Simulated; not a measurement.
# Rb2Pd: what a guessed cell relaxes into, part 2 of 2

The task: take a trial cell of Rb2Pd to zero force and stress.

DFT PBE, scalar-relativistic, plane waves, PAW. The steps go on from the part before.

## (4) Spin check on a coarse mesh

input.yaml

```yaml
crystal:
  lattice:
    - [5.3095104876, 0.0, 0.0]
    - [-2.6547552438, 4.5981709639, 0.0]
    - [0.0, 0.0, 6.3598151742]
  atoms:
    - { symbol: Rb, position: [0.3333333333, 0.6666666667, 0.2277645267] }
    - { symbol: Rb, position: [0.6666666667, 0.3333333333, 0.7722354733] }
    - { symbol: Pd, position: [0.0, 0.0, 0.0], spin: 1.0 }
basis:
  ecutwfc: 420
kpoints:
  mp_grid: { grid: [6, 6, 4] }
hamiltonian:
  xc: pbe
scf:
  occupations: { method: gaussian, width: 0.1 }
  lower_state_search: "off"
output:
  forces: true
  stress: true
  eigenvalues: true
  populations: true
magnetization:
  spin_polarized: true
```

Command:

```console
> dft run input.yaml --threads 1 --pin off --max-ram 2560MiB --backend cpu --events-out ev --progress --plain --runs-dir out
```

Output, cut to the lines that bear on the results:

```text
[...]
SCF converged after 14 iterations
Magnetization: 0.0000 μB (18.0000 up, 18.0000 down)
Absolute magnetization: 0.0000 μB (∫|ρ↑−ρ↓|, with the PAW one-centre terms)
Spin contamination: 0.0000 ħ² per cell (⟨S²⟩ above its minimum at these occupations)
Per-site moments (μB) at R_I (Å): [(1.4986520809862243e-8, 1.3985657947925487), (1.49865209532868e-8, 1.3985657947925487), (-3.088652898133372e-7, 1.3985657947925487)]
Free energy (F): -13506.991647 eV
[...]
E sigma→0 (E₀):  -13506.990311 eV
Entropy (-TS):   -0.002672 eV (-0.891 meV/atom)
Fermi energy:    3.864279 eV
[...]
--- Forces (eV/Å), atoms counted from 1 ---
  atom   1  Rb     0.00000000     0.00000000     0.00579238
  atom   2  Rb     0.00000000    -0.00000000    -0.00579238
  atom   3  Pd    -0.00000000     0.00000000     0.00000000
[...]
--- Stress (GPa, compression-positive) ---
        0.033076       0.000000       0.000000
        0.000000       0.033076       0.000000
        0.000000       0.000000       0.004678
  P = ⅓ Tr σ = 0.0236 GPa (0.236 kbar)
--- Band table (eV; the first three rows and the last of 48) ---
  k-point 0 ↑: bands = ["-78.4902", "-44.2822", "-44.2822", "-44.2507", "-23.9186", "-23.8905", "-8.2289", "-8.0326", "-8.0326", "-7.9635", "-7.9281", "-7.9281", "1.8830", "2.9225", "2.9225", "2.9982", "3.0125", "3.0125", "5.2162", "6.3943", "7.0302", "7.0302", "8.9411"]
[...]
--- Löwdin populations: 3 sites ---
  site symbol       q [e]    m [muB]
     0     Rb      8.7442     0.0000
     1     Rb      8.7442     0.0000
     2     Pd     17.8478     0.0000
  spilling = 0.018439 (of n_electrons = 36.000000)
```

Wall time 11 s (1 thread of Intel Xeon Platinum 8488C (Sapphire Rapids), shared host); peak memory 0.48 GiB.

By site:

| atom | Löwdin electrons |
| --- | --- |
| Rb1 | 8.74 |
| Rb2 | 8.74 |
| Pd3 | 17.85 |

The Löwdin counts miss 0.66 of the 36 electrons, which the atomic orbitals do not span, so they are no charges.

The same cell is solved with trial moments on Pd. The largest site moment that stays is 0.00 μB and the cell's total 0.00 μB. The workflow keeps spin only above 0.25 μB on a site, so the next run goes without spin.

## (5) Final relaxation

The end of the coarse run is made exact in the group found at a tolerance of 0.06 Å and reduced to its primitive cell.

input.yaml

```yaml
crystal:
  lattice:
    - [5.3095104876, 0.0, 0.0]
    - [-2.6547552438, 4.5981709639, 0.0]
    - [0.0, 0.0, 6.3598151742]
  atoms:
    - { symbol: Rb, position: [0.3333333333, 0.6666666667, 0.2277645267] }
    - { symbol: Rb, position: [0.6666666667, 0.3333333333, 0.7722354733] }
    - { symbol: Pd, position: [0.0, 0.0, 0.0] }
basis:
  ecutwfc: 420
kpoints:
  mp_grid: { grid: [12, 12, 8] }
hamiltonian:
  xc: pbe
scf:
  occupations: { method: gaussian, width: 0.1 }
output:
  forces: true
  stress: true
  eigenvalues: true
  write_density: true
  write_potential: true
  elf: true
  volumetric_format: npy
relax:
  adjacent_minimum: "off"
  f_tol: 0.01
  max_steps: 80
  cell: { stress_tol: 0.05 }
```

Command:

```console
> dft run input.yaml --threads 1 --pin off --max-ram 2560MiB --backend cpu --events-out ev --progress --plain --runs-dir out
```

Output, cut to the lines that bear on the results:

```text
Warning: RAYON_NUM_THREADS=1 ignored (pool sized by the plan → 1); use --threads N
[...]
[... 4 set-up lines as earlier in the session ...]
[...]
Crystal: 3 atoms, lattice volume = 155.269 Å³
Basis set: ecut = 420 eV, 3015 PW (Γ), exchange–correlation on 72×72×90 points (8 copies of the dense FFT grid, shifted against one another)
Bands: 22, of which v1, the nominal top of the filled ones, is band 18 counted from 1 (17 counted from 0)
[... 1 set-up line as earlier in the session ...]
Space group: P-3m1 (ITA 164), of the structure as read, at distance tolerance 5.4e-5 Å
k-points: 131 of 1152
[...]
SCF iter   1: F=—  HF=-13507.013520 eV  |F-HF|=—  |Δ(HF+E_count)|=         —  Δρ=4.57e-3  dr2=1.24e-1  ethr=1.77e-3  ⟨swp⟩=6.4  Hψ=14252  notcnv=0
[...]
  atom   1  Rb     0.00000000     0.00000000     0.00534339
  atom   2  Rb     0.00000000    -0.00000000    -0.00534339
  atom   3  Pd    -0.00000000     0.00000000     0.00000000
[...]
--- Stress (GPa, compression-positive) ---
        0.042428       0.000000       0.000000
        0.000000       0.042428       0.000000
        0.000000       0.000000      -0.015451
  P = ⅓ Tr σ = 0.0231 GPa (0.231 kbar)
--- Band table (eV; the first three rows and the last of 131) ---
[... band rows left out ...]
[...]
--- Relaxed structure (1 steps of the walk, 1 accepted, 1 SCFs on fresh bases) ---
  F+E_penalty+E_count = -13506.99208436 eV   max|allowed force component| = 5.343e-3 eV/Å   (the final SCF, on the basis selected at the relaxed cell)
  cell:  # Å, volume = 155.2688 Å³
    - [5.309510487587586, 0.0, 0.0]
    - [-2.654755243793793, 4.598170963910751, 0.0]
    - [0.0, 0.0, 6.3598151742]
  atoms:
    - { symbol: Rb, position: [0.3333333333333333, 0.6666666666666666, 0.2277645267] }
    - { symbol: Rb, position: [0.6666666666666666, 0.3333333333333333, 0.7722354733000001] }
    - { symbol: Pd, position: [0.0, 0.0, 0.0] }
```

Wall time 34 s (1 thread of Intel Xeon Platinum 8488C (Sapphire Rapids), shared host); peak memory 0.66 GiB.

Step by step:

```
step  E - E(step 1) (eV/cell)  largest force component (eV/Å)  pressure (GPa)  volume (Å³)
   1                   0.0000                          0.0053            0.02       155.27
   2                   0.0000                          0.0053            0.02       155.27
```

Step 1 is the start. Step 2 repeats the geometry before it on a plane-wave basis chosen anew for that cell, so its energy need not be comparable with the rows above.

|  | before | after | change |
| --- | --- | --- | --- |
| a (Å) | 5.310 | 5.310 | 0.0 % |
| b (Å) | 5.310 | 5.310 | 0.0 % |
| c (Å) | 6.360 | 6.360 | 0.0 % |
| volume (Å³/atom) | 51.76 | 51.76 | 0.0 % |
| shortest distance (Å) | 3.390 | 3.390 | 0.0 % |
| space group (0.01 Å) | P-3m1 | P-3m1 | same |

The run keeps the 12 symmetry operations of the start, so it could not have lowered the symmetry.

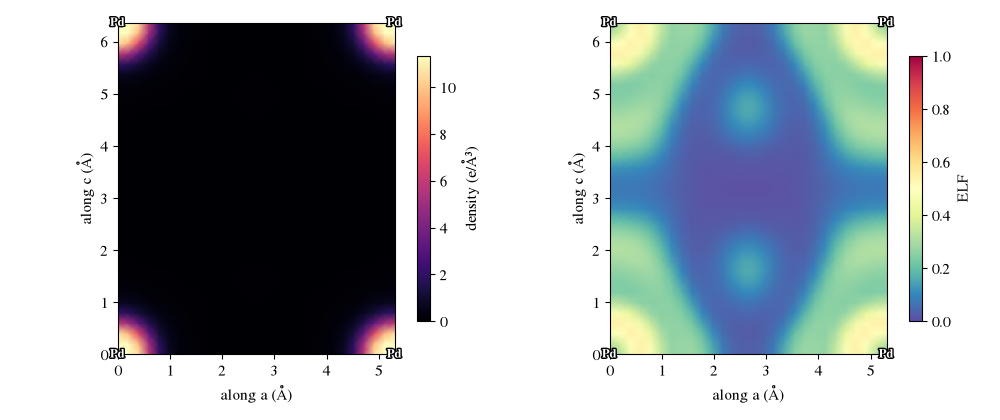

Density (left) and ELF (right) in a lattice plane of the grid's cell (edges 5.31 and 6.36 Å, at 0.000 of the third edge), which holds Pd. Only atoms in the plane are labelled; the density scale stops at 11.34 e/Å³. Both are smooth fields of the valence electrons: close to the nuclei they are not physical.

## (6) Changing settings: mp_grid.grid [4, 4, 3]

input.yaml, as its differences from that of step 5:

```diff
@@ -12,3 +12,3 @@
 kpoints:
-  mp_grid: { grid: [12, 12, 8] }
+  mp_grid: { grid: [4, 4, 3] }
 hamiltonian:
@@ -19,12 +19,3 @@
   forces: true
+  eigenvalues: true
   stress: true
-  eigenvalues: true
-  write_density: true
-  write_potential: true
-  elf: true
-  volumetric_format: npy
-relax:
-  adjacent_minimum: "off"
-  f_tol: 0.01
-  max_steps: 80
-  cell: { stress_tol: 0.05 }
```

Command:

```console
> dft run input.yaml --threads 1 --pin off --max-ram 2560MiB --backend cpu --events-out ev --progress --plain --runs-dir out
```

Output, cut to the lines that bear on the results:

```text
Warning: RAYON_NUM_THREADS=1 ignored (pool sized by the plan → 1); use --threads N
[...]
[... 4 set-up lines as earlier in the session ...]
[...]
Crystal: 3 atoms, lattice volume = 155.269 Å³
Basis set: ecut = 420 eV, 3015 PW (Γ), exchange–correlation on 72×72×90 points (8 copies of the dense FFT grid, shifted against one another)
Bands: 22, of which v1, the nominal top of the filled ones, is band 18 counted from 1 (17 counted from 0)
[... 2 set-up lines as earlier in the session ...]
k-points: 9 of 48
[...]
SCF iter   1: F=—  HF=-13507.013684 eV  |F-HF|=—  |Δ(HF+E_count)|=         —  Δρ=4.62e-3  dr2=1.27e-1  ethr=1.77e-3  ⟨swp⟩=6.7  Hψ=990  notcnv=0
[...]
SCF iter   8: F=-13506.991368 eV  HF=-13506.991368 eV  |F-HF|=3.92e-9  |Δ(HF+E_count)|=   1.87e-7  Δρ=1.10e-6  dr2=3.68e-9  ethr=1.74e-10  ⟨swp⟩=3.0  Hψ=713  notcnv=0
[...]
SCF converged after 8 iterations
Free energy (F): -13506.991368 eV
[...]
E sigma→0 (E₀):  -13506.991339 eV
Entropy (-TS):   -0.000057 eV (-0.019 meV/atom)
Fermi energy:    3.886949 eV
[...]
--- Forces (eV/Å), atoms counted from 1 ---
  atom   1  Rb     0.00000000     0.00000000     0.00185136
  atom   2  Rb     0.00000000    -0.00000000    -0.00185136
  atom   3  Pd    -0.00000000     0.00000000     0.00000000
[...]
--- Stress (GPa, compression-positive) ---
        0.082358      -0.000000       0.000000
        0.000000       0.082358      -0.000000
        0.000000      -0.000000      -0.094073
  P = ⅓ Tr σ = 0.0235 GPa (0.235 kbar)
--- Band table (eV; the first three rows and the last of 9) ---
  k-point 0: bands = ["-78.4799", "-44.2699", "-44.2699", "-44.2431", "-23.9191", "-23.8910", "-8.2302", "-8.0325", "-8.0325", "-7.9650", "-7.9281", "-7.9281", "1.8877", "2.9347", "2.9347", "3.0063", "3.0230", "3.0230", "5.2219", "6.3967", "7.0337", "7.0337"]
[...]
```

It took 1.6 s on 1 thread of Intel Xeon Platinum 8488C (Sapphire Rapids), shared host; peak memory 0.37 GiB.

| run | ending | energy change | pressure (GPa) | gap (eV) | force (eV/Å) | cycles | time |
| --- | --- | --- | --- | --- | --- | --- | --- |
| step 5 | converged | 0 | 0.0 | 0.00 | 0.01 | - | 34 s |
| variant | converged | +0.2 meV/atom | 0.0 | 0.45 | 0.00 | 8 | 1.6 s |

Changing the k-point mesh moves the energy by +0.2 meV/atom, and a gap of 0.45 eV opens on the mesh. The energy is not variational in the mesh, so the sign tells nothing. A gap read on a mesh depends on which points the mesh holds, and a coarse mesh shifts the density too.

## (7) What came out

This closing draws on all 2 parts. Changes of volume or cell count from the first structure of part 1.

| quantity | value |
| --- | --- |
| symmetry at the end (tolerance 0.05 Å) | space group P-3m1 (No. 164) |
| conventional cell | a = 5.310 Å, b = 5.310 Å, c = 6.360 Å, α = 90.00°, β = 90.00°, γ = 120.00° |
| volume | 51.76 Å³/atom |
| energy over the elements | +0.19 eV/atom |
| gap on the mesh | none (metal) |

The space group P-3m1 (No. 164) is kept, and the volume per atom grows by 78.8 % from the first guess. With a positive formation energy it can't be a ground state. No finished test with a distortion of lower symmetry is shown, so the end may be a saddle point. Other magnetic orders were not searched.
